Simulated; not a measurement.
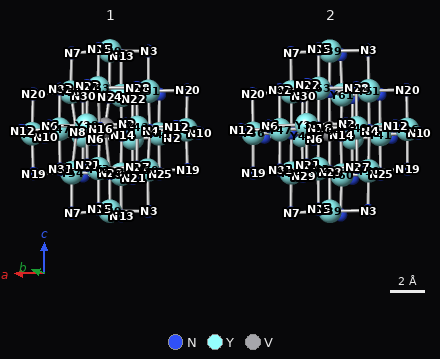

Two geometries of a defect cell of composition N$_{32}$Y$_{31}$V (cell charge +1), drawn at one scale. One is the start of a relaxation, the other its converged end. The picture is a ball-and-stick view of the atoms within 5.8 Å of the atom that moves most (axes of the cell of the calculation (origin shifted)), seen from a free direction.

Theory: DFT, PBEsol, PAW, plane waves. Set-up: plane-wave cutoff 420 eV; k-point mesh 1 × 1 × 1; mesh shifted by (0.25, 0.25, 0.25); collinear spin; atoms relaxed in a fixed cell; force threshold 0.03 eV/Å; at most 80 steps.

Which of the two is the end point?

Answer. Structure 1 is the relaxed one. The atoms of the start lie slightly off their symmetric places, so part of the fall in energy undoes that. The energy falls by 1.829 eV per cell of the calculation in 9 geometry steps. The largest force component goes from 1.5 to 0.019 eV/Å. The largest move is that of the V atom, 0.38 Å along [1 1 1]. By element the largest moves are V 0.38 Å, N 0.34 Å, Y 0.09 Å. The lattice vectors keep their values. Among the contacts that change: N–V 2.419 → 1.887 Å, N–V 2.394 → 1.877 Å, N–Y 2.395 → 2.806 Å, N–Y 2.461 → 2.807 Å. Bond angles that change, for instance: N–Y–N 89.5° → 72.8°, N–Y–N 89.0° → 73.1°, Y–N–Y 179.6° → 164.1°. Cost: 26 s on 1 × NVIDIA GB300 Max-Q with 8 threads of Arm Neoverse-V2, peak memory 2 GiB.

Limits of the set-up: the cell is charged, on a uniform background, and energies carry no finite-size correction.
